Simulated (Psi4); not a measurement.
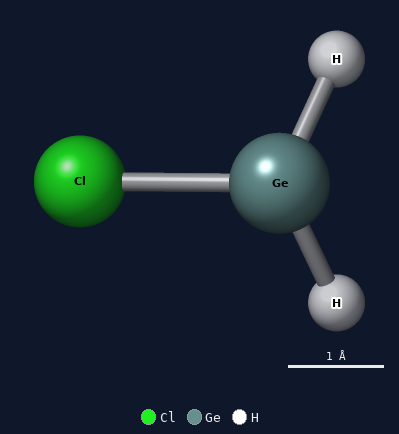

*The input geometry (ball-and-stick view, seen at a tilt). Sticks mark near contacts.*

Bond lengths as drawn: Cl–Ge 2.16 Å and Ge–H 1.55 Å.

## Geometry relaxation, with input and output: GeH2Cl

- system: GeH2Cl, multiplicity 2, SMILES [Cl][GeH2]
- method: HF/def2-TZVP, UHF (Psi4 1.11)

The geometry comes from this level: PBE0-D4/def2-TZVP.

## Output
```
gradient() will perform analytic gradient computation.

   => Loading Basis Set <=

    Name: DEF2-TZVP
    Role: ORBITAL
    Keyword: BASIS

         ---------------------------------------------------------
                                   SCF
                              UHF Reference
                        1 Threads,   1525 MiB Core
         ---------------------------------------------------------

  ==> Geometry <==

    Molecular point group: c1
    Full point group: C1

    Geometry (in Angstrom), charge = 0, multiplicity = 2:

       Center              X                  Y                   Z               Mass
    ------------   -----------------  -----------------  -----------------  -----------------
         CL          -1.160535714577     0.501264509452     0.784839658229    34.968852682000
         GE           0.518010206984    -0.244379795276    -0.353855899739    73.921177761000
         H            0.484674580237     0.451641952948    -1.721055581134     1.007825032230
         H            1.788217806322     0.080392363451     0.443554546655     1.007825032230

  Running in c1 symmetry.

  Rotational constants: A =      3.93176  B =      0.14723  C =      0.14435 [cm^-1]
  Rotational constants: A = 117871.33919  B =   4413.85052  C =   4327.44854 [MHz]
  Nuclear repulsion =  161.488101312249711

  Charge       = 0
  Multiplicity = 2
  Electrons    = 51
  Nalpha       = 26
  Nbeta        = 25

  ==> Algorithm <==

  SCF Algorithm Type is DF.
  DIIS enabled.
  MOM disabled.
  Fractional occupation disabled.
  Guess Type is SAD.
  Energy threshold   = 1.00e-08
  Density threshold  = 1.00e-08
  Integral threshold = 1.00e-12

  ==> Primary Basis <==

  Basis Set: DEF2-TZVP
    Blend: DEF2-TZVP
    Number of shells: 37
    Number of basis functions: 97
    Number of Cartesian functions: 109
    Spherical Harmonics?: true
    Max angular momentum: 3

   => Loading Basis Set <=

    Name: (DEF2-TZVP AUX)
    Role: JKFIT
    Keyword: DF_BASIS_SCF

  ==> Integral Setup <==

  DFHelper Memory: AOs need 0.033 GiB; user supplied 1.118 GiB.
  SCF_SUBTYPE=INCORE selected. In-core MEM_DF algorithm will be used.
  Using in-core AOs.

  ==> MemDFJK: Density-Fitted J/K Matrices <==

    J tasked:                   Yes
    K tasked:                   Yes
    wK tasked:                   No
    Memory [MiB]:              1144
    Algorithm:                 Core
    Schwarz Cutoff:           1E-12
    Mask sparsity (%):       1.5304
    Fitting Condition:        1E-10

   => Auxiliary Basis Set <=

  Basis Set: (DEF2-TZVP AUX)
    Blend: DEF2-UNIVERSAL-JKFIT
    Number of shells: 110
    Number of basis functions: 430
    Number of Cartesian functions: 566
    Spherical Harmonics?: true
    Max angular momentum: 5

  Minimum eigenvalue in the overlap matrix is 9.0988675047E-03.
  Reciprocal condition number of the overlap matrix is 2.0834304340E-03.
    Using symmetric orthogonalization.

  ==> Pre-Iterations <==

  SCF Guess: Superposition of Atomic Densities via on-the-fly atomic UHF (no occupation information).

   -------------------------
    Irrep   Nso     Nmo
   -------------------------
     A         97      97
   -------------------------
    Total      97      97
   -------------------------

  ==> Iterations <==

                           Total Energy        Delta E     RMS |[F,P]|

   @DF-UHF iter SAD: -2531.85514333523679   -2.53186e+03   0.00000e+00
   @DF-UHF iter   1: -2534.75255612423280   -2.89741e+00   2.82024e-02 ADIIS/DIIS
   @DF-UHF iter   2: -2535.22562418658163   -4.73068e-01   2.59454e-02 ADIIS/DIIS
   @DF-UHF iter   3: -2536.04260248139644   -8.16978e-01   1.58607e-03 ADIIS/DIIS
   @DF-UHF iter   4: -2536.05069887515720   -8.09639e-03   3.63072e-04 ADIIS/DIIS
   @DF-UHF iter   5: -2536.05205030594379   -1.35143e-03   1.43524e-04 ADIIS/DIIS
   @DF-UHF iter   6: -2536.05235344749644   -3.03142e-04   6.53409e-05 DIIS
   @DF-UHF iter   7: -2536.05246022379561   -1.06776e-04   2.33320e-05 DIIS
   @DF-UHF iter   8: -2536.05247187035911   -1.16466e-05   7.81300e-06 DIIS
   @DF-UHF iter   9: -2536.05247302854150   -1.15818e-06   2.09557e-06 DIIS
   @DF-UHF iter  10: -2536.05247311615949   -8.76180e-08   8.81393e-07 DIIS
   @DF-UHF iter  11: -2536.05247313167456   -1.55151e-08   4.04498e-07 DIIS
   @DF-UHF iter  12: -2536.05247313579821   -4.12365e-09   1.33684e-07 DIIS
   @DF-UHF iter  13: -2536.05247313621749   -4.19277e-10   4.79347e-08 DIIS
   @DF-UHF iter  14: -2536.05247313626160   -4.41105e-11   1.50664e-08 DIIS
   @DF-UHF iter  15: -2536.05247313626614   -4.54747e-12   6.74504e-09 DIIS
  Energy and wave function converged.

  ==> Post-Iterations <==

   @Spin Contamination Metric:   4.637695177E-03
   @S^2 Expected:                7.500000000E-01
   @S^2 Observed:                7.546376952E-01
   @S   Expected:                5.000000000E-01
   @S   Observed:                5.000000000E-01

    Orbital Energies [Eh]
    ---------------------

    Alpha Occupied:

       1A   -405.273866     2A   -104.821123     3A    -52.180297
       4A    -46.269538     5A    -46.267339     6A    -46.266341
       7A    -10.549934     8A     -8.017765     9A     -8.015515
      10A     -8.015214    11A     -7.226147    12A     -5.204865
      13A     -5.199536    14A     -5.196788    15A     -1.676367
      16A     -1.674723    17A     -1.671781    18A     -1.670329
      19A     -1.668648    20A     -1.083969    21A     -0.737284
      22A     -0.526471    23A     -0.516281    24A     -0.479006
      25A     -0.447867    26A     -0.348830

    Alpha Virtual:

      27A      0.104318    28A      0.141019    29A      0.154647
      30A      0.245914    31A      0.281415    32A      0.303550
      33A      0.312564    34A      0.337170    35A      0.361489
      36A      0.413468    37A      0.470639    38A      0.484692
      39A      0.513681    40A      0.540976    41A      0.564807
      42A      0.602999    43A      0.616866    44A      0.671090
      45A      0.704812    46A      0.740483    47A      0.793951
      48A      0.811262    49A      1.048562    50A      1.061386
      51A      1.076941    52A      1.120807    53A      1.168484
      54A      1.183720    55A      1.203957    56A      1.258090
      57A      1.296078    58A      1.364330    59A      1.413688
      60A      1.460225    61A      1.499978    62A      1.992383
      63A      2.037879    64A      2.065485    65A      2.130507
      66A      2.139352    67A      2.181090    68A      2.201400
      69A      2.240389    70A      2.266220    71A      2.416867
      72A      2.421264    73A      2.447009    74A      2.450135
      75A      2.538752    76A      2.547624    77A      2.564881
      78A      2.573333    79A      2.577331    80A      2.689030
      81A      2.709986    82A      2.736693    83A      2.881350
      84A      2.939944    85A      3.008076    86A      3.090624
      87A      3.107604    88A      3.196793    89A      3.256927
      90A      4.259873    91A      4.782374    92A      5.087550
      93A      6.010961    94A     11.495080    95A     11.503908
      96A     11.762474    97A     25.661125

    Beta Occupied:

       1A   -405.271329     2A   -104.820079     3A    -52.178761
       4A    -46.267023     5A    -46.265997     6A    -46.265256
       7A    -10.548916     8A     -8.015725     9A     -8.014680
      10A     -8.013036    11A     -7.220342    12A     -5.198705
      13A     -5.196353    14A     -5.191920    15A     -1.674447
      16A     -1.671258    17A     -1.670386    18A     -1.667543
      19A     -1.666237    20A     -1.075865    21A     -0.691061
      22A     -0.512637    23A     -0.500585    24A     -0.460985
      25A     -0.441418

    Beta Virtual:

      26A      0.021179    27A      0.123861    28A      0.150904
      29A      0.187256    30A      0.270918    31A      0.292182
      32A      0.318782    33A      0.334663    34A      0.351969
      35A      0.371342    36A      0.449437    37A      0.477693
      38A      0.508888    39A      0.532143    40A      0.543672
      41A      0.573262    42A      0.622456    43A      0.626913
      44A      0.679681    45A      0.711265    46A      0.755723
      47A      0.799307    48A      0.820887    49A      1.075301
      50A      1.075627    51A      1.111854    52A      1.138679
      53A      1.192119    54A      1.194264    55A      1.223424
      56A      1.279484    57A      1.309900    58A      1.393683
      59A      1.428856    60A      1.470853    61A      1.512098
      62A      2.000758    63A      2.046291    64A      2.071154
      65A      2.132470    66A      2.143044    67A      2.191111
      68A      2.204362    69A      2.242654    70A      2.269943
      71A      2.419344    72A      2.423947    73A      2.450438
      74A      2.453322    75A      2.544371    76A      2.552153
      77A      2.567490    78A      2.579148    79A      2.579312
      80A      2.695317    81A      2.719574    82A      2.744865
      83A      2.893945    84A      2.950983    85A      3.015235
      86A      3.103288    87A      3.112574    88A      3.202343
      89A      3.263170    90A      4.288817    91A      4.786078
      92A      5.091160    93A      6.016945    94A     11.497821
      95A     11.504377    96A     11.763871    97A     25.662530

    Final Occupation by Irrep:
              A
    DOCC [    25 ]
    SOCC [     1 ]
    NA   [    26 ]
    NB   [    25 ]

  @DF-UHF Final Energy: -2536.05247313626614

   => Energetics <=

    Nuclear Repulsion Energy =            161.4881013122497109
    One-Electron Energy =               -3853.5747764237894444
    Two-Electron Energy =                1156.0342019752733904
    Total Energy =                      -2536.0524731362661441

  UHF NO Occupations:
  HONO-2 :   24  A 1.9996477
  HONO-1 :   25  A 1.9984721
  HONO-0 :   26  A 1.0000000
  LUNO+0 :   27  A 0.0015279
  LUNO+1 :   28  A 0.0003523
  LUNO+2 :   29  A 0.0001736
  LUNO+3 :   30  A 0.0001503

Computation Completed

Properties will be evaluated at   0.000000,   0.000000,   0.000000 [a0]

Properties computed using the SCF density matrix

 Multipole Moments:

 ------------------------------------------------------------------------------------
     Multipole            Electronic (a.u.)      Nuclear  (a.u.)        Total (a.u.)
 ------------------------------------------------------------------------------------

 L = 1.  Multiply by 2.5417464519 to convert [e a0] to [Debye]
 Dipole X            :          2.3027554           -1.6627476            0.6400078
 Dipole Y            :         -2.6177004            2.3307457           -0.2869546
 Dipole Z            :         -1.8356279            1.4010134           -0.4346145
 Magnitude           :                                                    0.8251319

 ------------------------------------------------------------------------------------

	total time  =          1 seconds =       0.02 minutes

         ------------------------------------------------------------
                                   SCF GRAD
         ------------------------------------------------------------

  ==> Geometry <==

    Molecular point group: c1
    Full point group: C1

    Geometry (in Angstrom), charge = 0, multiplicity = 2:

       Center              X                  Y                   Z               Mass
    ------------   -----------------  -----------------  -----------------  -----------------
         CL          -1.160535714577     0.501264509452     0.784839658229    34.968852682000
         GE           0.518010206984    -0.244379795276    -0.353855899739    73.921177761000
         H            0.484674580237     0.451641952948    -1.721055581134     1.007825032230
         H            1.788217806322     0.080392363451     0.443554546655     1.007825032230

  Nuclear repulsion =  161.488101312249711

  ==> Basis Set <==

  Basis Set: DEF2-TZVP
    Blend: DEF2-TZVP
    Number of shells: 37
    Number of basis functions: 97
    Number of Cartesian functions: 109
    Spherical Harmonics?: true
    Max angular momentum: 3

  ==> DFJKGrad: Density-Fitted SCF Gradients <==

    Gradient:                    1
    J tasked:                  Yes
    K tasked:                  Yes
    wK tasked:                  No
    Integrals threads:           1
    Memory [MiB]:             1144
    Schwarz Cutoff:          1E-12
    Fitting Condition:       1E-10

   => Auxiliary Basis Set <=

  Basis Set: (DEF2-TZVP AUX)
    Blend: DEF2-UNIVERSAL-JKFIT
    Number of shells: 110
    Number of basis functions: 430
    Number of Cartesian functions: 566
    Spherical Harmonics?: true
    Max angular momentum: 5

  -Total Gradient:
     Atom            X                  Y                   Z
    ------   -----------------  -----------------  -----------------
       1        0.000587064665    -0.000125722770    -0.000375594080
       2        0.000175596068     0.000387006756    -0.000035873865
       3       -0.000307373906    -0.000150976731     0.000327891309
       4       -0.000455286879    -0.000110307222     0.000083576651

	total time  =          1 seconds =       0.02 minutes
```

## Standard output
```
Step     Time          Energy          fmax
LBFGS:    0 18:31:28   -69009.500014        0.273351
LBFGS:    1 18:31:30   -69009.501732        0.141559
LBFGS:    2 18:31:32   -69009.502523        0.060192
LBFGS:    3 18:31:34   -69009.502608        0.050814
LBFGS:    4 18:31:36   -69009.502825        0.036416
converged: True
Cl    -1.568152     0.304035     0.996469
Ge     0.110393    -0.441610    -0.142227
H      0.077058     0.254412    -1.509426
H      1.380601    -0.116837     0.655184
```

## Trajectory as extended XYZ (Å, eV, eV/Å), 5 frames, from step=0 to step=4
```
4
Properties=species:S:1:pos:R:3:forces:R:3 step=0 energy=-69009.50058
Cl   -1.5629    0.3052    0.9935   -0.1120   0.0186   0.0707
Ge    0.1067   -0.4511   -0.1416    0.2066   0.1482  -0.1004
H     0.0727    0.2596   -1.5142    0.0295  -0.1056   0.1429
H     1.3834   -0.1137    0.6623   -0.1241  -0.0612  -0.1132
4
Properties=species:S:1:pos:R:3:forces:R:3 step=1 energy=-69009.50229
Cl   -1.5660    0.3040    0.9951   -0.0578  -0.0022   0.0345
Ge    0.1082   -0.4505   -0.1424    0.0883   0.1047  -0.0358
H     0.0717    0.2566   -1.5115    0.0305  -0.0644   0.0768
H     1.3802   -0.1160    0.6613   -0.0610  -0.0381  -0.0755
4
Properties=species:S:1:pos:R:3:forces:R:3 step=2 energy=-69009.50309
Cl   -1.5691    0.3018    0.9967   -0.0079  -0.0177   0.0018
Ge    0.1098   -0.4493   -0.1431   -0.0366   0.0381   0.0288
H     0.0713    0.2524   -1.5086    0.0290  -0.0121  -0.0041
H     1.3769   -0.1194    0.6593    0.0155  -0.0083  -0.0264
4
Properties=species:S:1:pos:R:3:forces:R:3 step=3 energy=-69009.50317
Cl   -1.5692    0.3010    0.9966   -0.0112  -0.0135   0.0045
Ge    0.1098   -0.4489   -0.1431   -0.0362   0.0242   0.0261
H     0.0721    0.2515   -1.5087    0.0268  -0.0062  -0.0102
H     1.3772   -0.1202    0.6585    0.0206  -0.0045  -0.0204
4
Properties=species:S:1:pos:R:3:forces:R:3 step=4 energy=-69009.50339
Cl   -1.5690    0.2982    0.9960   -0.0302   0.0065   0.0193
Ge    0.1096   -0.4475   -0.1427   -0.0090  -0.0199   0.0018
H     0.0762    0.2485   -1.5099    0.0158   0.0078  -0.0169
H     1.3798   -0.1227    0.6547    0.0234   0.0057  -0.0043
```

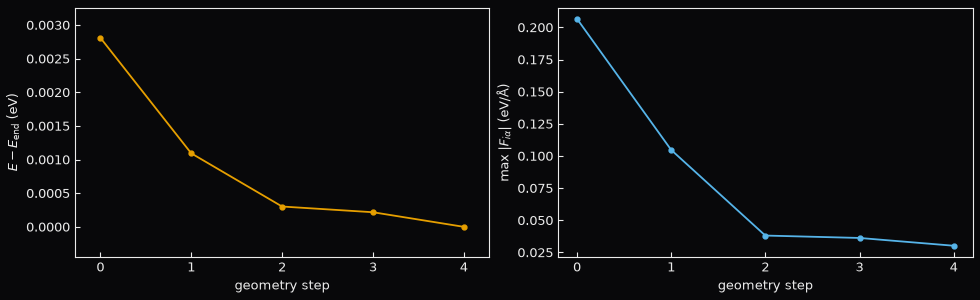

*Progress of the relaxation, step by step (steps are counted from 0).*

The energy falls by 0.003 eV in 4 geometry steps. The largest force component goes from 0.21 to 0.03 eV/Å. The largest move after the best rigid fit is that of Ge2, 0.010 Å. By element the largest moves are Ge 0.010 Å, H 0.008 Å, Cl 0.006 Å. Distances before and after: Ge2–H3 1.546 → 1.535 Å, Cl1–Ge2 2.156 → 2.161 Å. (Atoms are counted from 1 in the order of the input.)

This output came from the following input.

## Input (clgeh2_ase.py)
```python
import numpy as np
from ase.calculators.psi4 import Psi4
from ase import Atoms
from ase.optimize import LBFGS

atoms = Atoms(['Cl', 'Ge', 'H', 'H'], positions=[
    [-1.562900, 0.305200, 0.993500],
    [0.106700, -0.451100, -0.141600],
    [0.072700, 0.259600, -1.514200],
    [1.383400, -0.113700, 0.662300],
])
calc = Psi4(atoms=atoms, method='hf', basis='def2-TZVP', memory='1600MB', num_threads=1, charge=0, multiplicity=2, label='psi4-calc', reference='uhf')
atoms.calc = calc

opt = LBFGS(atoms)
done = opt.run(fmax=0.05, steps=60)
print('converged:', done)
for s, p in zip(atoms.symbols, atoms.positions):
    print(f'{s:2s} {p[0]:12.6f} {p[1]:12.6f} {p[2]:12.6f}')
```

Run as:
```bash
python clgeh2_ase.py
```

## Summary

```json
{"quantity": "outcome", "value": "converged"}
{"quantity": "total energy", "value": "−2536.052473 hartree"}
{"quantity": "basis functions", "value": "97"}
{"quantity": "⟨S²⟩", "value": "0.755"}
{"quantity": "dipole moment", "value": "2.10 D"}
{"quantity": "hardware", "value": "1 thread of Intel Xeon (Sapphire Rapids), 64 GiB of memory available, shared host"}
{"quantity": "wall time", "value": "11 s"}
{"quantity": "peak memory", "value": "0.32 GiB"}
```
